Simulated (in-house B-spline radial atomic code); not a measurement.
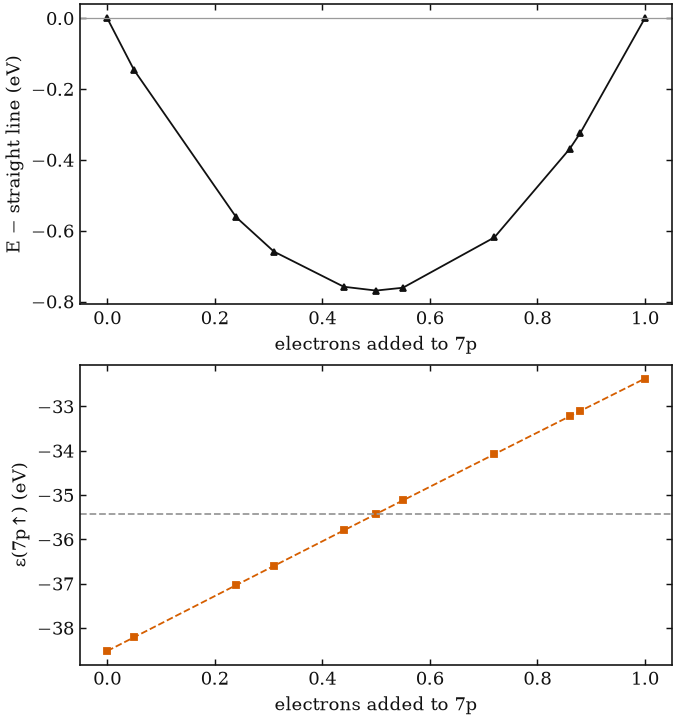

Theory: scalar-relativistic (spin-free one-electron X2C) LC-wPBE, spin-polarised, spherical fractional occupations, Fermi nucleus, basis-set limit (computed with an in-house B-spline radial code). The occupation of the 7p shell is varied from Ts⁴⁺ ([Rn] 5f14 6d10 7s2 7p1 (high spin)) to Ts³⁺ ([Rn] 5f14 6d10 7s2 7p2 (high spin)), with spherical fractional occupations. The plot shows the total energy less the straight line between the end points, and the eigenvalue of 7p↑ (the dashed line is minus the energy to take the whole electron out).

> Describe the curve.

The curve is convex (below the straight line), with the largest deviation among the points computed, −0.77 eV, at 0.5. The end points differ by 35.4 eV, the energy to take the electron out. The eigenvalue, which is the slope of the energy (Janak's theorem), moves from −38.5 eV at 0 to −32.4 eV at 1; for a straight line it would stay constant, and a parabola would sag by an eighth of this change, scaled to a whole electron, 0.77 eV. Convexity is the mark of the delocalisation error, which puts fractional charges too low; for p, d and f shells the spherical spreading of the fraction adds to it. Exact exchange at spherical fractional occupations leaves self-interaction in partly filled shells, which adds to the curvature.

Run times: 11 timed runs behind this took 2.9 to 3.3 s of wall time each (median 3 s), on one thread (processor not recorded).
